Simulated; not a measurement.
**Molecular dynamics of AlH2SO (part 1 of 3)**

AlH2SO, multiplicity 2, computed with UKS B3LYP-D4/cc-pVDZ.

It belongs to a series of runs on one base structure; here: dynamics from the highest image of the converged band. Figures and captions count atoms from 1; the log counts them from 0 in places.

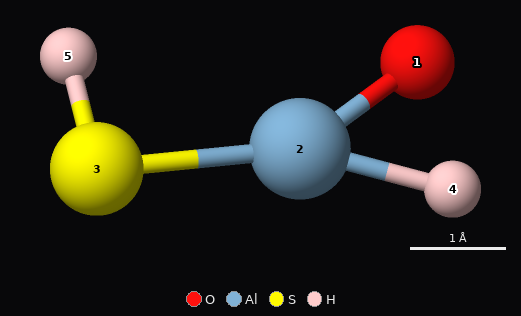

*The structure as given in the input (ball-and-stick view, seen at a tilt; atoms are numbered from 1 in the order of the input). Sticks mark near contacts.*

Bond lengths as drawn: Al–H 1.66 Å, Al–O 1.71 Å, Al–S 2.20 Å and H–S 1.36 Å.

### Key numbers

```csv
quantity,value
outcome,finished
mean temperature over the second half,3378 K
trajectory,"200 steps, 100 fs"
ensemble,nve
temperature in the input,300.0 K
time step,0.5 fs
potential energy (last step),−19512.6798 eV
mean-field energy (last step),−19512.5007 eV
⟨S²⟩ (last step),0.753
largest force (length of the vector) (last step),7.021 eV/Å
hardware,"1 thread of Arm Neoverse V1, 24 GiB of memory available, shared host"
wall time,11 min
peak memory,0.15 GiB
```

### Remarks

So short a trajectory is not equilibrated.

### Input file
```yaml
crystal:
  periodic: [false, false, false]
  atoms:
    - { symbol: O, position_ang: [-1.499365, -0.791833, 0.718803] }
    - { symbol: Al, position_ang: [-0.310136, -0.094843, -0.288228] }
    - { symbol: S, position_ang: [1.691655, 0.806267, -0.477285] }
    - { symbol: H, position_ang: [-1.791443, -0.629795, -0.81747] }
    - { symbol: H, position_ang: [1.909299, 0.710203, 0.864169] }
magnetization:
  spin_polarized: true
  initial_magnetization: 1
basis:
  gaussian: { orbitals: cc-pVDZ }
hamiltonian:
  xc: b3lyp
  dispersion: d4
md:
  timestep: 0.5
  n_steps: 200
  ensemble: nve
  temperature: 300.0
  initial_velocities: maxwell_boltzmann
  seed: 6536
```

Launched with:
```bash
dft run input.yaml --threads 1 --pin off --max-ram 2048MiB --backend cpu --events-out ev --progress --plain --runs-dir out
```

### What the program printed
```
Engine: dft, aarch64-unknown-linux-gnu
Functional definition: B3LYP
  parameter a0 = 0.2
  parameter ax = 0.72
  parameter ac = 0.81
  exchange = (1 - a0 - ax)*slater_x + ax*b88_x + a0*exact_x
  correlation = (1 - ac)*vwn_rpa_c + ac*lyp_c
654 factors; integrals over basis functions are off by at most 3.6e-4 eV
mean field evaluation 1: about -19503.9062 eV, gradient 4.3e1 eV
mean field evaluation 2: about -19372.8443 eV, gradient 1.3e2 eV
mean field evaluation 4: about -19511.1627 eV, gradient 1.1e1 eV
mean field evaluation 8: about -19512.0256 eV, gradient 1.1e-1 eV
mean field evaluation 16: about -19512.0424 eV, gradient 4.0e-4 eV
mean field -19512.04240255 eV, -717.0543325564 hartree, gradient 4.1e-5 eV, S^2 0.756860; 0 other end points of the search recorded, 0 dependent functions left out
the calculation of the forces begins
reference -19512.04262400 eV, -717.0543406945 hartree; 20, 19 occupied and 40, 41 virtual orbitals, 654 factors
md step     0: t =     0.00 fs  T =   300.0 K  F+E_penalty+E_count = -19512.17305061 eV  E_kin = 0.116334 eV  conserved = -19512.05671661 eV  (32 SCF iters)
these checks for a lower state are left out or cut short: starts, cluster_reference, orbital_swaps, neighbouring_geometries, increment
654 factors; integrals over basis functions are off by at most 3.6e-4 eV
mean field -19512.04116541 eV, -717.0542870923 hartree, gradient 2.7e-5 eV, S^2 0.756943; 0 other end points of the search recorded, 0 dependent functions left out
the calculation of the forces begins
reference -19512.04138641 eV, -717.0542952138 hartree; 20, 19 occupied and 40, 41 virtual orbitals, 654 factors
md step     1: t =     0.50 fs  T =   296.3 K  F+E_penalty+E_count = -19512.17162328 eV  E_kin = 0.114914 eV  conserved = -19512.05670939 eV  (30 SCF iters)
[... from here on the SCF iterations and repeated set-up lines of each step are left out, up to the last step ...]
md step     2: t =     1.00 fs  T =   284.8 K  F+E_penalty+E_count = -19512.16711377 eV  E_kin = 0.110439 eV  conserved = -19512.05667444 eV  (31 SCF iters)
md step     3: t =     1.50 fs  T =   266.9 K  F+E_penalty+E_count = -19512.16009938 eV  E_kin = 0.103482 eV  conserved = -19512.05661718 eV  (30 SCF iters)
md step     4: t =     2.00 fs  T =   244.9 K  F+E_penalty+E_count = -19512.15150697 eV  E_kin = 0.094961 eV  conserved = -19512.05654639 eV  (30 SCF iters)
md step     5: t =     2.50 fs  T =   221.8 K  F+E_penalty+E_count = -19512.14247326 eV  E_kin = 0.086001 eV  conserved = -19512.05647239 eV  (31 SCF iters)
md step     6: t =     3.00 fs  T =   200.6 K  F+E_penalty+E_count = -19512.13417708 eV  E_kin = 0.077771 eV  conserved = -19512.05640657 eV  (30 SCF iters)
md step     7: t =     3.50 fs  T =   183.9 K  F+E_penalty+E_count = -19512.12766200 eV  E_kin = 0.071303 eV  conserved = -19512.05635908 eV  (30 SCF iters)
md step     8: t =     4.00 fs  T =   173.7 K  F+E_penalty+E_count = -19512.12367607 eV  E_kin = 0.067338 eV  conserved = -19512.05633764 eV  (30 SCF iters)
md step     9: t =     4.50 fs  T =   170.7 K  F+E_penalty+E_count = -19512.12255311 eV  E_kin = 0.066207 eV  conserved = -19512.05634577 eV  (29 SCF iters)
md step    10: t =     5.00 fs  T =   174.8 K  F+E_penalty+E_count = -19512.12416080 eV  E_kin = 0.067779 eV  conserved = -19512.05638167 eV  (30 SCF iters)
md step    11: t =     5.50 fs  T =   184.4 K  F+E_penalty+E_count = -19512.12793253 eV  E_kin = 0.071495 eV  conserved = -19512.05643801 eV  (31 SCF iters)
md step    12: t =     6.00 fs  T =   197.2 K  F+E_penalty+E_count = -19512.13298436 eV  E_kin = 0.076481 eV  conserved = -19512.05650307 eV  (31 SCF iters)
md step    13: t =     6.50 fs  T =   210.8 K  F+E_penalty+E_count = -19512.13829868 eV  E_kin = 0.081736 eV  conserved = -19512.05656308 eV  (30 SCF iters)
md step    14: t =     7.00 fs  T =   222.6 K  F+E_penalty+E_count = -19512.14293750 eV  E_kin = 0.086332 eV  conserved = -19512.05660592 eV  (30 SCF iters)
md step    15: t =     7.50 fs  T =   231.1 K  F+E_penalty+E_count = -19512.14623299 eV  E_kin = 0.089610 eV  conserved = -19512.05662314 eV  (29 SCF iters)
md step    16: t =     8.00 fs  T =   235.4 K  F+E_penalty+E_count = -19512.14791033 eV  E_kin = 0.091297 eV  conserved = -19512.05661381 eV  (30 SCF iters)
md step    17: t =     8.50 fs  T =   236.0 K  F+E_penalty+E_count = -19512.14810398 eV  E_kin = 0.091521 eV  conserved = -19512.05658346 eV  (29 SCF iters)
md step    18: t =     9.00 fs  T =   234.0 K  F+E_penalty+E_count = -19512.14727052 eV  E_kin = 0.090728 eV  conserved = -19512.05654266 eV  (30 SCF iters)
md step    19: t =     9.50 fs  T =   230.9 K  F+E_penalty+E_count = -19512.14602920 eV  E_kin = 0.089527 eV  conserved = -19512.05650257 eV  (30 SCF iters)
md step    20: t =    10.00 fs  T =   228.3 K  F+E_penalty+E_count = -19512.14499391 eV  E_kin = 0.088523 eV  conserved = -19512.05647042 eV  (30 SCF iters)
md step    21: t =    10.50 fs  T =   227.5 K  F+E_penalty+E_count = -19512.14466294 eV  E_kin = 0.088216 eV  conserved = -19512.05644687 eV  (33 SCF iters)
md step    22: t =    11.00 fs  T =   229.5 K  F+E_penalty+E_count = -19512.14540937 eV  E_kin = 0.088984 eV  conserved = -19512.05642566 eV  (30 SCF iters)
md step    23: t =    11.50 fs  T =   235.1 K  F+E_penalty+E_count = -19512.14757652 eV  E_kin = 0.091180 eV  conserved = -19512.05639603 eV  (30 SCF iters)
md step    24: t =    12.00 fs  T =   245.8 K  F+E_penalty+E_count = -19512.15164473 eV  E_kin = 0.095299 eV  conserved = -19512.05634577 eV  (31 SCF iters)
md step    25: t =    12.50 fs  T =   263.4 K  F+E_penalty+E_count = -19512.15842169 eV  E_kin = 0.102158 eV  conserved = -19512.05626362 eV  (31 SCF iters)
md step    26: t =    13.00 fs  T =   291.6 K  F+E_penalty+E_count = -19512.16921840 eV  E_kin = 0.113078 eV  conserved = -19512.05614019 eV  (30 SCF iters)
md step    27: t =    13.50 fs  T =   335.3 K  F+E_penalty+E_count = -19512.18599891 eV  E_kin = 0.130032 eV  conserved = -19512.05596659 eV  (35 SCF iters)
md step    28: t =    14.00 fs  T =   401.7 K  F+E_penalty+E_count = -19512.21152141 eV  E_kin = 0.155789 eV  conserved = -19512.05573255 eV  (34 SCF iters)
md step    29: t =    14.50 fs  T =   500.5 K  F+E_penalty+E_count = -19512.24950257 eV  E_kin = 0.194078 eV  conserved = -19512.05542486 eV  (35 SCF iters, 3 dispersion substeps)
md step    30: t =    15.00 fs  T =   644.2 K  F+E_penalty+E_count = -19512.30483169 eV  E_kin = 0.249800 eV  conserved = -19512.05503169 eV  (36 SCF iters, 3 dispersion substeps)
md step    31: t =    15.50 fs  T =   849.0 K  F+E_penalty+E_count = -19512.38379022 eV  E_kin = 0.329236 eV  conserved = -19512.05455403 eV  (36 SCF iters, 3 dispersion substeps)
md step    32: t =    16.00 fs  T =  1134.8 K  F+E_penalty+E_count = -19512.49409288 eV  E_kin = 0.440052 eV  conserved = -19512.05404118 eV  (35 SCF iters, 3 dispersion substeps)
md step    33: t =    16.50 fs  T =  1523.0 K  F+E_penalty+E_count = -19512.64423748 eV  E_kin = 0.590575 eV  conserved = -19512.05366270 eV  (35 SCF iters, 3 dispersion substeps)
md step    34: t =    17.00 fs  T =  2030.3 K  F+E_penalty+E_count = -19512.84113179 eV  E_kin = 0.787303 eV  conserved = -19512.05382833 eV  (35 SCF iters, 3 dispersion substeps)
md step    35: t =    17.50 fs  T =  2653.6 K  F+E_penalty+E_count = -19513.08435107 eV  E_kin = 1.029021 eV  conserved = -19512.05533024 eV  (34 SCF iters, 3 dispersion substeps)
md step    36: t =    18.00 fs  T =  3341.8 K  F+E_penalty+E_count = -19513.35533007 eV  E_kin = 1.295883 eV  conserved = -19512.05944706 eV  (32 SCF iters, 3 dispersion substeps)
md step    37: t =    18.50 fs  T =  3952.3 K  F+E_penalty+E_count = -19513.60011333 eV  E_kin = 1.532608 eV  conserved = -19512.06750508 eV  (31 SCF iters, 3 dispersion substeps)
md step    38: t =    19.00 fs  T =  4223.1 K  F+E_penalty+E_count = -19513.71561816 eV  E_kin = 1.637619 eV  conserved = -19512.07799919 eV  (31 SCF iters, 3 dispersion substeps)
md step    39: t =    19.50 fs  T =  3885.6 K  F+E_penalty+E_count = -19513.58610432 eV  E_kin = 1.506745 eV  conserved = -19512.07935942 eV  (31 SCF iters, 3 dispersion substeps)
md step    40: t =    20.00 fs  T =  3096.2 K  F+E_penalty+E_count = -19513.25522451 eV  E_kin = 1.200626 eV  conserved = -19512.05459860 eV  (31 SCF iters, 3 dispersion substeps)
md step    41: t =    20.50 fs  T =  2755.7 K  F+E_penalty+E_count = -19513.09939384 eV  E_kin = 1.068618 eV  conserved = -19512.03077562 eV  (30 SCF iters, 3 dispersion substeps)
md step    42: t =    21.00 fs  T =  3519.1 K  F+E_penalty+E_count = -19513.41925192 eV  E_kin = 1.364636 eV  conserved = -19512.05461581 eV  (29 SCF iters, 3 dispersion substeps)
md step    43: t =    21.50 fs  T =  4699.4 K  F+E_penalty+E_count = -19513.90556885 eV  E_kin = 1.822350 eV  conserved = -19512.08321901 eV  (30 SCF iters, 3 dispersion substeps)
md step    44: t =    22.00 fs  T =  5298.2 K  F+E_penalty+E_count = -19514.13832984 eV  E_kin = 2.054545 eV  conserved = -19512.08378445 eV  (30 SCF iters, 3 dispersion substeps)
md step    45: t =    22.50 fs  T =  5106.6 K  F+E_penalty+E_count = -19514.05285971 eV  E_kin = 1.980230 eV  conserved = -19512.07262963 eV  (31 SCF iters, 3 dispersion substeps)
md step    46: t =    23.00 fs  T =  4424.7 K  F+E_penalty+E_count = -19513.77897068 eV  E_kin = 1.715808 eV  conserved = -19512.06316266 eV  (32 SCF iters, 3 dispersion substeps)
md step    47: t =    23.50 fs  T =  3580.2 K  F+E_penalty+E_count = -19513.44605747 eV  E_kin = 1.388325 eV  conserved = -19512.05773278 eV  (33 SCF iters, 3 dispersion substeps)
md step    48: t =    24.00 fs  T =  2780.0 K  F+E_penalty+E_count = -19513.13320508 eV  E_kin = 1.078031 eV  conserved = -19512.05517362 eV  (34 SCF iters, 3 dispersion substeps)
md step    49: t =    24.50 fs  T =  2121.1 K  F+E_penalty+E_count = -19512.87660432 eV  E_kin = 0.822527 eV  conserved = -19512.05407744 eV  (34 SCF iters, 3 dispersion substeps)
md step    50: t =    25.00 fs  T =  1643.5 K  F+E_penalty+E_count = -19512.69098523 eV  E_kin = 0.637318 eV  conserved = -19512.05366714 eV  (35 SCF iters, 3 dispersion substeps)
md step    51: t =    25.50 fs  T =  1366.5 K  F+E_penalty+E_count = -19512.58344622 eV  E_kin = 0.529902 eV  conserved = -19512.05354466 eV  (34 SCF iters, 3 dispersion substeps)
md step    52: t =    26.00 fs  T =  1296.9 K  F+E_penalty+E_count = -19512.55638574 eV  E_kin = 0.502906 eV  conserved = -19512.05348024 eV  (36 SCF iters, 3 dispersion substeps)
md step    53: t =    26.50 fs  T =  1437.6 K  F+E_penalty+E_count = -19512.61088682 eV  E_kin = 0.557461 eV  conserved = -19512.05342587 eV  (33 SCF iters, 3 dispersion substeps)
md step    54: t =    27.00 fs  T =  1789.6 K  F+E_penalty+E_count = -19512.74748968 eV  E_kin = 0.693972 eV  conserved = -19512.05351727 eV  (36 SCF iters, 3 dispersion substeps)
md step    55: t =    27.50 fs  T =  2346.1 K  F+E_penalty+E_count = -19512.96388304 eV  E_kin = 0.909783 eV  conserved = -19512.05409980 eV  (34 SCF iters, 3 dispersion substeps)
md step    56: t =    28.00 fs  T =  3084.4 K  F+E_penalty+E_count = -19513.25193756 eV  E_kin = 1.196069 eV  conserved = -19512.05586819 eV  (32 SCF iters, 3 dispersion substeps)
md step    57: t =    28.50 fs  T =  3937.7 K  F+E_penalty+E_count = -19513.58738044 eV  E_kin = 1.526969 eV  conserved = -19512.06041116 eV  (33 SCF iters, 3 dispersion substeps)
md step    58: t =    29.00 fs  T =  4727.2 K  F+E_penalty+E_count = -19513.90306893 eV  E_kin = 1.833124 eV  conserved = -19512.06994516 eV  (31 SCF iters, 3 dispersion substeps)
md step    59: t =    29.50 fs  T =  5107.2 K  F+E_penalty+E_count = -19514.06532583 eV  E_kin = 1.980476 eV  conserved = -19512.08484986 eV  (31 SCF iters, 3 dispersion substeps)
md step    60: t =    30.00 fs  T =  4632.2 K  F+E_penalty+E_count = -19513.88946313 eV  E_kin = 1.796276 eV  conserved = -19512.09318669 eV  (29 SCF iters, 3 dispersion substeps)
md step    61: t =    30.50 fs  T =  3289.6 K  F+E_penalty+E_count = -19513.34015343 eV  E_kin = 1.275659 eV  conserved = -19512.06449450 eV  (31 SCF iters, 3 dispersion substeps)
md step    62: t =    31.00 fs  T =  2251.9 K  F+E_penalty+E_count = -19512.89325042 eV  E_kin = 0.873239 eV  conserved = -19512.02001099 eV  (30 SCF iters, 3 dispersion substeps)
md step    63: t =    31.50 fs  T =  2781.5 K  F+E_penalty+E_count = -19513.12578914 eV  E_kin = 1.078592 eV  conserved = -19512.04719736 eV  (31 SCF iters, 3 dispersion substeps)
md step    64: t =    32.00 fs  T =  4141.0 K  F+E_penalty+E_count = -19513.69510972 eV  E_kin = 1.605814 eV  conserved = -19512.08929605 eV  (30 SCF iters, 3 dispersion substeps)
md step    65: t =    32.50 fs  T =  4872.4 K  F+E_penalty+E_count = -19513.97873867 eV  E_kin = 1.889437 eV  conserved = -19512.08930200 eV  (31 SCF iters, 3 dispersion substeps)
md step    66: t =    33.00 fs  T =  4658.8 K  F+E_penalty+E_count = -19513.88047931 eV  E_kin = 1.806599 eV  conserved = -19512.07388059 eV  (31 SCF iters, 3 dispersion substeps)
md step    67: t =    33.50 fs  T =  3904.9 K  F+E_penalty+E_count = -19513.57642930 eV  E_kin = 1.514232 eV  conserved = -19512.06219719 eV  (31 SCF iters, 3 dispersion substeps)
md step    68: t =    34.00 fs  T =  3015.4 K  F+E_penalty+E_count = -19513.22554614 eV  E_kin = 1.169320 eV  conserved = -19512.05622588 eV  (33 SCF iters, 3 dispersion substeps)
md step    69: t =    34.50 fs  T =  2218.7 K  F+E_penalty+E_count = -19512.91421707 eV  E_kin = 0.860358 eV  conserved = -19512.05385864 eV  (34 SCF iters, 3 dispersion substeps)
md step    70: t =    35.00 fs  T =  1607.6 K  F+E_penalty+E_count = -19512.67660430 eV  E_kin = 0.623380 eV  conserved = -19512.05322455 eV  (34 SCF iters, 3 dispersion substeps)
md step    71: t =    35.50 fs  T =  1207.2 K  F+E_penalty+E_count = -19512.52130520 eV  E_kin = 0.468134 eV  conserved = -19512.05317111 eV  (35 SCF iters, 3 dispersion substeps)
md step    72: t =    36.00 fs  T =  1021.4 K  F+E_penalty+E_count = -19512.44936669 eV  E_kin = 0.396077 eV  conserved = -19512.05328992 eV  (36 SCF iters, 3 dispersion substeps)
md step    73: t =    36.50 fs  T =  1047.0 K  F+E_penalty+E_count = -19512.45933977 eV  E_kin = 0.405999 eV  conserved = -19512.05334100 eV  (35 SCF iters, 3 dispersion substeps)
md step    74: t =    37.00 fs  T =  1282.0 K  F+E_penalty+E_count = -19512.55043026 eV  E_kin = 0.497119 eV  conserved = -19512.05331175 eV  (36 SCF iters, 3 dispersion substeps)
md step    75: t =    37.50 fs  T =  1726.0 K  F+E_penalty+E_count = -19512.72270941 eV  E_kin = 0.669295 eV  conserved = -19512.05341466 eV  (36 SCF iters, 3 dispersion substeps)
md step    76: t =    38.00 fs  T =  2373.2 K  F+E_penalty+E_count = -19512.97431133 eV  E_kin = 0.920290 eV  conserved = -19512.05402171 eV  (35 SCF iters, 3 dispersion substeps)
md step    77: t =    38.50 fs  T =  3199.9 K  F+E_penalty+E_count = -19513.29702473 eV  E_kin = 1.240857 eV  conserved = -19512.05616761 eV  (34 SCF iters, 3 dispersion substeps)
md step    78: t =    39.00 fs  T =  4122.1 K  F+E_penalty+E_count = -19513.66004173 eV  E_kin = 1.598449 eV  conserved = -19512.06159230 eV  (29 SCF iters, 3 dispersion substeps)
md step    79: t =    39.50 fs  T =  4932.2 K  F+E_penalty+E_count = -19513.98481885 eV  E_kin = 1.912621 eV  conserved = -19512.07219764 eV  (32 SCF iters, 3 dispersion substeps)
md step    80: t =    40.00 fs  T =  5260.1 K  F+E_penalty+E_count = -19514.12614732 eV  E_kin = 2.039745 eV  conserved = -19512.08640274 eV  (31 SCF iters, 3 dispersion substeps)
md step    81: t =    40.50 fs  T =  4718.5 K  F+E_penalty+E_count = -19513.91751929 eV  E_kin = 1.829733 eV  conserved = -19512.08778625 eV  (31 SCF iters, 3 dispersion substeps)
md step    82: t =    41.00 fs  T =  3530.0 K  F+E_penalty+E_count = -19513.42025193 eV  E_kin = 1.368860 eV  conserved = -19512.05139155 eV  (31 SCF iters, 3 dispersion substeps)
md step    83: t =    41.50 fs  T =  2975.3 K  F+E_penalty+E_count = -19513.17577999 eV  E_kin = 1.153758 eV  conserved = -19512.02202154 eV  (30 SCF iters, 3 dispersion substeps)
md step    84: t =    42.00 fs  T =  3856.4 K  F+E_penalty+E_count = -19513.55468651 eV  E_kin = 1.495431 eV  conserved = -19512.05925543 eV  (31 SCF iters, 3 dispersion substeps)
md step    85: t =    42.50 fs  T =  5136.0 K  F+E_penalty+E_count = -19514.08147635 eV  E_kin = 1.991656 eV  conserved = -19512.08982035 eV  (30 SCF iters, 3 dispersion substeps)
md step    86: t =    43.00 fs  T =  5655.9 K  F+E_penalty+E_count = -19514.27791122 eV  E_kin = 2.193251 eV  conserved = -19512.08466005 eV  (30 SCF iters, 3 dispersion substeps)
md step    87: t =    43.50 fs  T =  5337.7 K  F+E_penalty+E_count = -19514.14059140 eV  E_kin = 2.069856 eV  conserved = -19512.07073521 eV  (31 SCF iters, 5 dispersion substeps)
md step    88: t =    44.00 fs  T =  4582.7 K  F+E_penalty+E_count = -19513.83824223 eV  E_kin = 1.777062 eV  conserved = -19512.06118027 eV  (33 SCF iters, 5 dispersion substeps)
md step    89: t =    44.50 fs  T =  3730.2 K  F+E_penalty+E_count = -19513.50291012 eV  E_kin = 1.446488 eV  conserved = -19512.05642213 eV  (33 SCF iters, 5 dispersion substeps)
md step    90: t =    45.00 fs  T =  2962.4 K  F+E_penalty+E_count = -19513.20336563 eV  E_kin = 1.148743 eV  conserved = -19512.05462287 eV  (34 SCF iters, 5 dispersion substeps)
md step    91: t =    45.50 fs  T =  2347.5 K  F+E_penalty+E_count = -19512.96433077 eV  E_kin = 0.910327 eV  conserved = -19512.05400419 eV  (36 SCF iters, 5 dispersion substeps)
md step    92: t =    46.00 fs  T =  1908.5 K  F+E_penalty+E_count = -19512.79396063 eV  E_kin = 0.740071 eV  conserved = -19512.05388957 eV  (35 SCF iters, 5 dispersion substeps)
md step    93: t =    46.50 fs  T =  1652.1 K  F+E_penalty+E_count = -19512.69458197 eV  E_kin = 0.640643 eV  conserved = -19512.05393878 eV  (36 SCF iters, 5 dispersion substeps)
md step    94: t =    47.00 fs  T =  1577.4 K  F+E_penalty+E_count = -19512.66562274 eV  E_kin = 0.611665 eV  conserved = -19512.05395756 eV  (35 SCF iters, 5 dispersion substeps)
md step    95: t =    47.50 fs  T =  1683.6 K  F+E_penalty+E_count = -19512.70678349 eV  E_kin = 0.652861 eV  conserved = -19512.05392271 eV  (36 SCF iters, 5 dispersion substeps)
md step    96: t =    48.00 fs  T =  1971.6 K  F+E_penalty+E_count = -19512.81851217 eV  E_kin = 0.764559 eV  conserved = -19512.05395339 eV  (32 SCF iters, 5 dispersion substeps)
md step    97: t =    48.50 fs  T =  2438.7 K  F+E_penalty+E_count = -19512.99998989 eV  E_kin = 0.945669 eV  conserved = -19512.05432044 eV  (36 SCF iters, 3 dispersion substeps)
md step    98: t =    49.00 fs  T =  3067.0 K  F+E_penalty+E_count = -19513.24477717 eV  E_kin = 1.189331 eV  conserved = -19512.05544624 eV  (35 SCF iters, 3 dispersion substeps)
md step    99: t =    49.50 fs  T =  3817.5 K  F+E_penalty+E_count = -19513.53846123 eV  E_kin = 1.480338 eV  conserved = -19512.05812341 eV  (33 SCF iters, 3 dispersion substeps)
md step   100: t =    50.00 fs  T =  4591.3 K  F+E_penalty+E_count = -19513.84421920 eV  E_kin = 1.780396 eV  conserved = -19512.06382284 eV  (32 SCF iters, 3 dispersion substeps)
md step   101: t =    50.50 fs  T =  5173.5 K  F+E_penalty+E_count = -19514.07989619 eV  E_kin = 2.006189 eV  conserved = -19512.07370701 eV  (32 SCF iters, 3 dispersion substeps)
```
